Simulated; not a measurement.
## Band gap of Bi3B4As (ordered alloy, started on the zincblende lattice) (P-43m) from density functionals to GW

Which level of theory is worth its cost for the gap of Bi3B4As (ordered alloy, started on the zincblende lattice) (P-43m)?

Main program and level: unnamed code; density functionals, hybrids and G0W0, plane waves, PAW.

## 1. Set-up

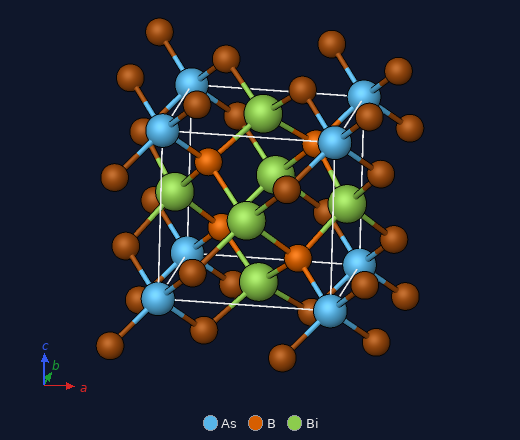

The starting structure, seen slightly off an axis (arsenic blue, boron orange, bismuth green). Some periodic images of atoms are drawn too.

The structure was relaxed with PBE. The runs that relaxed it are not among those shown. Spin-orbit coupling is left out unless a step names it. The default PAW set here is soft_2. Its files were made with PBE.

## 2. PBE on the 4×4×4 mesh

Levels along a band path, at the cheap level, show where the edges lie and whether the meshes to come will hold them.

This step: DFT, PBE, plane waves, PAW.

The input, input.yaml:

```yaml
crystal:
  lattice:
    - [5.3370422133, 0.0, 0.0]
    - [0.0, 5.3370422133, 0.0]
    - [0.0, 0.0, 5.3370422133]
  atoms:
    - { symbol: As, position: [0.0, 0.0, 0.0] }
    - { symbol: B, position: [0.7670308194, 0.7670308194, 0.7670308194] }
    - { symbol: Bi, position: [0.5, 0.5, 0.0] }
    - { symbol: B, position: [0.2329691806, 0.2329691806, 0.7670308194] }
    - { symbol: Bi, position: [0.5, 0.0, 0.5] }
    - { symbol: B, position: [0.2329691806, 0.7670308194, 0.2329691806] }
    - { symbol: Bi, position: [0.0, 0.5, 0.5] }
    - { symbol: B, position: [0.7670308194, 0.2329691806, 0.2329691806] }
kpoints:
  mp_grid: { grid: [4, 4, 4] }
  band_path:
    path:
      - [[0.0, 0.0, 0.0], [0.0, 0.5, 0.0], [0.5, 0.5, 0.0], [0.0, 0.0, 0.0], [0.5, 0.5, 0.5], [0.0, 0.5, 0.0]]
      - [[0.5, 0.5, 0.5], [0.5, 0.5, 0.0]]
    npoints: 10
hamiltonian:
  xc: pbe
scf:
  occupations: { method: fermi_dirac, width: 0.02 }
  n_extra_bands: 6
output:
  eigenvalues: true
  write_density: true
  write_potential: true
  elf: true
  volumetric_format: npy
```

The run is started by

```console
> dft run input.yaml --threads 8 --pin off --max-ram 13824MiB --backend cpu --events-out ev --progress --plain --runs-dir out
```

Numbers of over 12 decimals in the logs are rounded to 6 here.

What it wrote:

```text
scf.n_extra_bands = 6 over 36 filled bands (N_el = 72.0): the run solves 42 bands
Engine: dft, aarch64-unknown-linux-gnu
Pseudopotentials: kind: paw
Pseudopotential: As, paw, valence charge 15, recommended cutoff 420 eV (normal), As.paw
Pseudopotential: B, paw, valence charge 3, recommended cutoff 420 eV (normal), B.paw
Pseudopotential: Bi, paw, valence charge 15, recommended cutoff 420 eV (normal), Bi.paw
Functional definition: PBE
  parameter kappa = 0.804
  parameter beta = 0.066725
  exchange = pbe_x(kappa = kappa, mu = beta*pi^2/3)
  correlation = pbe_c(beta = beta)
Crystal: 8 atoms, lattice volume = 152.020 Å³
Basis set: ecut = 420 eV, 2945 PW (Γ)
Bands: 42, of which v1, the nominal top of the filled ones, is band 36 counted from 1 (35 counted from 0)
Symmetry: 24 space group operations
Space group: P-43m (ITA 215), of the structure as read, at distance tolerance 5.3e-5 Å
k-points: 10 of 64 (time reversal used)
Non-local potential: As, projectors of the file, l = 0: 2, l = 1: 2, l = 2: 3, l = 3: 1
Non-local potential: B, projectors of the file, l = 0: 2, l = 1: 2, l = 2: 1
Non-local potential: Bi, projectors of the file, l = 0: 2, l = 1: 2, l = 2: 2, l = 3: 2
PAW form: soft (Blöchl's): semilocal exchange-correlation on the pseudo side does not see the compensation charge
PAW one-centre angular grid: As, 590 points (default); XC on 64 Gauss nodes
PAW one-centre angular grid: B, 110 points (default); XC on 64 Gauss nodes
PAW one-centre angular grid: Bi, 590 points (default); XC on 64 Gauss nodes
Initial density: superposition of atomic densities (neutral atoms: chi_scale 0, normalization atom), corrected by the library's trained network
Initial wavefunctions: pseudopotential atomic-orbital guess
Functional: x = pbe(κ = 0.804, μ = 0.219515), c = pbe(β = 0.066725)
SCF iter   1: F=—  HF=-42664.120749 eV  |F-HF|=—  |Δ(HF+E_count)|=         —  Δρ=1.73e-3  dr2=6.64e-3  ethr=1.77e-3  ⟨swp⟩=7.1  Hψ=1773  notcnv=0
preconditioner: auto → Resta (q_TF=auto, 2.409 Å⁻¹)  ε∞=3.0  [insulator: Δε(μ)=0.494 eV  Ē_g=16.651 eV  σ=0.020 eV  W_gap=1.00  n_scr=32 (ndim 8)  ℏωp=23.7 eV  f_vac=0.005  D(μ)=0.00/eV (n_scr^D=0)  ε∞_Penn≈3.0]
SCF iter   2: F=—  HF=-42664.119389 eV  |F-HF|=—  |Δ(HF+E_count)|=   1.36e-3  Δρ=8.75e-4  dr2=1.62e-3  ethr=9.23e-6  ⟨swp⟩=2.1  Hψ=814  notcnv=0  defer=14
SCF iter   3: F=—  HF=-42664.119932 eV  |F-HF|=—  |Δ(HF+E_count)|=   5.43e-4  Δρ=2.69e-4  dr2=1.61e-4  ethr=2.25e-6  ⟨swp⟩=2.0  Hψ=589  notcnv=0  defer=14
SCF iter   4: F=—  HF=-42664.120044 eV  |F-HF|=—  |Δ(HF+E_count)|=   1.12e-4  Δρ=8.65e-5  dr2=1.66e-5  ethr=2.23e-7  ⟨swp⟩=2.0  Hψ=766  notcnv=0  defer=14
SCF iter   5: F=—  HF=-42664.120064 eV  |F-HF|=—  |Δ(HF+E_count)|=   1.93e-5  Δρ=3.39e-5  dr2=2.57e-6  ethr=2.30e-8  ⟨swp⟩=2.0  Hψ=766  notcnv=0  defer=14
SCF iter   6: F=—  HF=-42664.120065 eV  |F-HF|=—  |Δ(HF+E_count)|=   1.04e-6  Δρ=1.17e-5  dr2=1.46e-7  ethr=3.57e-9  ⟨swp⟩=2.0  Hψ=766  notcnv=0  defer=14
SCF iter   7: F=-42664.120065 eV  HF=-42664.120065 eV  |F-HF|=3.12e-9  |Δ(HF+E_count)|=   2.50e-7  Δρ=2.49e-6  dr2=9.90e-9  ethr=1.39e-10  ⟨swp⟩=7.4  Hψ=1150  notcnv=0
SCF 1 converged in 7 iterations: F = -42664.120065 eV  dr2 = 9.90e-9
[...]
NSCF: frozen V_eff on 62 k-points
SCF converged after 7 iterations
Free energy (F): -42664.120065 eV
Harris-Foulkes:  -42664.120065 eV  (|F-HF|=3.12e-9)
Internal energy: -42664.120065 eV  (E = F + TS)
E sigma→0 (E₀):  -42664.120065 eV
Entropy (-TS):   -0.000000 eV (-0.000 meV/atom)
Fermi energy:    10.848843 eV
--- Per-component energies (eV) ---
  E_band       = -487.487396
  E_kinetic    = 1193.611773
  E_local      = -6449.130766  (includes V_loc(G=0)·N_el)
  E_nonlocal   = 1058.692172
  E_hartree    = 2505.035394
  E_xc         = -652.488437
  E_vxc        = -653.970627  (∫ρ·V_xc dr)
  E_paw        = -34146.870016  (= ΣΔE_a)
  E_vpaw       = -646.758160  (= ΣTr[D̂ρ^β])
  E_aug_tail   = -0.001286  (compensation charges beyond the density's cutoff)
  E_ewald      = -6172.968898
  E_smearing   = -0.000000  (= −TS)
  E_closure    = 0.000000  (closes the sum)
  Σ components = -42664.120065   (vs F -42664.120065, Δ=0.00e0)
--- Band table (eV; the first three rows and the last of 10) ---
  k-point 0: bands = [... 32 lower, 7.3308, 10.5949, 10.5949, 10.5949, 11.3458, 11.3458, 11.4138, 11.5775, ... 2 higher]
  k-point 1: bands = [... 32 lower, 7.3907, 8.7603, 9.7217, 9.7217, 11.3511, 11.9684, 12.5996, 12.6313, ... 2 higher]
  k-point 2: bands = [... 32 lower, 7.9406, 7.9406, 8.6982, 8.6982, 11.5455, 11.8697, 13.2723, 13.4327, ... 2 higher]
  k-point 9: bands = [... 32 lower, 9.2990, 9.2990, 9.5553, 9.5553, 11.0809, 11.3796, 11.3796, 11.3796, ... 2 higher]
```

Elapsed: 3.2 s, on 8 threads of Arm Neoverse V2, shared host; peak memory 0.71 GiB; 24 s of CPU time.

Numbers from this step:

| Item | Value |
| --- | --- |
| filled bands | 36 |
| gap | 0.4860 eV |
| valence top at | Γ |
| conduction bottom at | R |
| least direct gap | 0.7509 eV |

The gap is indirect, with the least direct gap 0.26 eV higher.

## 3. PBE+SOC on the 4×4×4 mesh

The many-body steps leave out spin-orbit coupling, so its effect is taken from a two-component run, with twice the bands.

This step: DFT, PBE with spin-orbit coupling, plane waves, PAW.

input.yaml, the sections that differ from step 2:

```yaml
kpoints:
  mp_grid: { grid: [4, 4, 4] }
  band_path:
    path: [[0.0, 0.0, 0.0], [0.0, 0.5, 0.0], [0.5, 0.5, 0.0], [0.5, 0.5, 0.5]]
    npoints: 1
scf:
  occupations: { method: fermi_dirac, width: 0.02 }
  n_extra_bands: 12
magnetization:
  noncollinear: true
  spin_orbit: true
output:
  eigenvalues: true
# crystal, hamiltonian: as in step 2
```

What it wrote:

```text
[...]
non-collinear run that drives no moment, with spin-orbit: no starting moment large enough to seed its density (crystal.atoms[].spin), no starting occupations that ask for one, no magnetisation constraint and no magnetic field, so the semilocal B_xc is pinned to zero
Crystal: 8 atoms, lattice volume = 152.020 Å³
Basis set: ecut = 420 eV, 2945 PW (Γ)
Bands: 84, of which v1, the nominal top of the filled ones, is band 72 counted from 1 (71 counted from 0)
Symmetry: 24 space group operations + 24 with time reversal
[...]
k-points: 10 of 64 (time reversal used)
Projection manifold: j_resolved (fully-relativistic pseudo-atomic orbitals)
[...]
SCF iter   1: F=—  HF=-42791.865689 eV  |F-HF|=—  |Δ(HF+E_count)|=         —  Δρ=5.79e-2  dr2=8.57e0  dr2_m=0.00e0 (ungated)  ethr=3.10e-3  |M|=0.00e0 ∫|m|=0.00e0 μB  |m|>n=0.0e0 m-floor=0.0e0 τ_xc=0.0e0  β_m=0.30  ⟨swp⟩=7.8  Hψ=4189  notcnv=0
[...]
site 3: m = (+0.0000, +0.0000, +0.0000) μB, |m| = 0.0000 μB  (R = 0.89 Å)
  site 4: m = (+0.0000, +0.0000, +0.0000) μB, |m| = 0.0000 μB  (R = 0.98 Å)
  site 5: m = (+0.0000, +0.0000, +0.0000) μB, |m| = 0.0000 μB  (R = 0.89 Å)
  site 6: m = (+0.0000, +0.0000, +0.0000) μB, |m| = 0.0000 μB  (R = 0.98 Å)
  site 7: m = (+0.0000, +0.0000, +0.0000) μB, |m| = 0.0000 μB  (R = 0.89 Å)
Free energy (F): -42789.424878 eV
[...]
Internal energy: -42789.424872 eV  (E = F + TS)
E sigma→0 (E₀):  -42789.424875 eV
Entropy (-TS):   -0.000006 eV (-0.001 meV/atom)
Fermi energy:    10.922648 eV
[...]
--- Band table (eV; the first three rows and the last of 10) ---
  k-point 0: bands = [... 68 lower, 10.7571, 10.7571, 10.7571, 10.7571, 11.3432, 11.3432, 11.3432, 11.3432, ... 8 higher]
  k-point 1: bands = [... 68 lower, 9.4287, 9.4287, 9.9885, 9.9885, 11.3410, 11.3410, 11.9504, 11.9504, ... 8 higher]
  k-point 2: bands = [... 68 lower, 8.3016, 8.3016, 9.0205, 9.0205, 11.5223, 11.5223, 11.8563, 11.8563, ... 8 higher]
  k-point 9: bands = [... 68 lower, 9.7198, 9.7198, 9.7198, 9.7198, 11.0743, 11.0743, 11.3705, 11.3705, ... 8 higher]
[key lines of the parts left out:]
SCF converged after 8 iterations
Magnetization: |M| = 0.0000 μB,  M = (+0.0000, +0.0000, +0.0000) μB
```

Run time: 8.2 s. Hardware: 8 threads; peak memory 2.2 GiB.

Numbers from this step:

| Property | Result |
| --- | --- |
| gap | 0.3172 eV |
| valence top at | Γ |
| conduction bottom at | R |
| least direct gap | 0.5861 eV |

The gap stands −0.17 eV against PBE.

## 4. r2SCAN on the 4×4×4 mesh

r2SCAN sits between gradient functionals and hybrids in what it does to gaps, at little more than semilocal cost.

This step: DFT, r2SCAN, plane waves, PAW.

Changes to input.yaml since step 3:

```diff
@@ -20,9 +20,6 @@
 hamiltonian:
-  xc: pbe
+  xc: r2scan
 scf:
-  occupations: { method: fermi_dirac, width: 0.02 }
-  n_extra_bands: 12
-magnetization:
-  noncollinear: true
-  spin_orbit: true
+  occupations: { method: fixed }
+  n_extra_bands: 6
 output:
```

What it wrote:

```text
[...]
Crystal: 8 atoms, lattice volume = 152.020 Å³
Basis set: ecut = 500 eV, 3887 PW (Γ), exchange–correlation on 160×160×160 points (64 copies of the dense FFT grid, shifted against one another)
Bands: 42, of which v1, the nominal top of the filled ones, is band 36 counted from 1 (35 counted from 0)
Symmetry: 24 space group operations
[...]
k-points: 10 of 64 (time reversal used)
[...]
--- Band table (eV; the first three rows and the last of 10) ---
  k-point 0: bands = [... 32 lower, 7.0767, 10.5560, 10.5560, 10.5560, 11.4584, 11.4584, 11.5147, 11.6445, ... 2 higher]
  k-point 1: bands = [... 32 lower, 7.1444, 8.6165, 9.6120, 9.6120, 11.4325, 12.0849, 12.7669, 12.7824, ... 2 higher]
  k-point 2: bands = [... 32 lower, 7.7230, 7.7230, 8.5267, 8.5267, 11.6145, 11.9910, 13.4596, 13.6459, ... 2 higher]
  k-point 9: bands = [... 32 lower, 9.1529, 9.1529, 9.4294, 9.4294, 11.1587, 11.4641, 11.4641, 11.4641, ... 2 higher]
[key lines of the parts left out:]
SCF converged after 7 iterations
Free energy (F): -42718.928644 eV
Fermi energy:    10.556050 eV
```

Elapsed: 2.1 s, on 8 threads; peak memory 0.8 GiB.

Numbers from this step:

```
gap                  : 0.6026 eV
valence top at       : Γ
conduction bottom at : R
least direct gap     : 0.9024 eV
```

The gap stands +0.12 eV against PBE.

## 5. HSE06 on the 4×4×4 mesh

HSE06 mixes in a quarter of exact exchange at short range. Exchange couples all pairs of k points, which makes a full band path dear, so levels are read on the mesh and at chosen points.

This step: DFT, HSE06, plane waves, PAW.

Changes to input.yaml since step 4:

```diff
@@ -20,3 +20,3 @@
 hamiltonian:
-  xc: r2scan
+  xc: hse06
 scf:
```

What it wrote:

```text
[...]
davidson cushion auto → on  (no smearing: the cushion is to keep the highest requested band from converging to the state above it; pin scf.eigensolver.cushion to override)
Crystal: 8 atoms, lattice volume = 152.020 Å³
Basis set: ecut = 420 eV, 2945 PW (Γ)
Bands: 42, of which v1, the nominal top of the filled ones, is band 36 counted from 1 (35 counted from 0)
Symmetry: 24 space group operations
[...]
k-points: 10 of 64 (time reversal used)
[...]
Fermi energy:    10.318937 eV
[...]
--- Band table (eV; the first three rows and the last of 10) ---
  k-point 0: bands = [... 32 lower, 6.7017, 10.3189, 10.3189, 10.3189, 11.5737, 11.5737, 11.7437, 11.7437, ... 2 higher]
  k-point 1: bands = [... 32 lower, 6.7707, 8.3816, 9.3577, 9.3577, 11.5384, 12.2563, 12.9305, 12.9305, ... 2 higher]
  k-point 2: bands = [... 32 lower, 7.3802, 7.3802, 8.2253, 8.2253, 11.7621, 12.1108, 13.6736, 13.8947, ... 2 higher]
  k-point 9: bands = [... 32 lower, 8.8774, 8.8774, 9.1553, 9.1553, 11.3520, 11.6669, 11.6669, 11.6669, ... 2 higher]
[key lines of the parts left out:]
Free energy (F): -42677.152922 eV
```

It took 34 s on 8 threads; peak memory 3.2 GiB; 4 min of CPU time.

This step gave:

| Item | Value |
| --- | --- |
| gap | 1.033 eV |
| valence top at | Γ |
| conduction bottom at | R |
| least direct gap | 1.255 eV |

The gap stands +0.55 eV against PBE.

[end of part 1 of 2]

[Paths, hosts, dates, memory and timing lines, banners, echoed tables and standing remarks are left out of the program output.]

[Logs are printed without paths, hosts, clocks, repeated set-up lines and the standing remarks that a program may print on its own settings, such as how far it seeks lower states.]

[Runs of the session that timed out or met a known fault of the program may be left out.]

[Cells called generated may have been cut or substituted from an entry of the Crystallography Open Database or the Materials Project.]

[Hosts, paths, dates, database ids (printed as entryN), source tags and the programs' standing remarks are cut or masked in the printed files.]
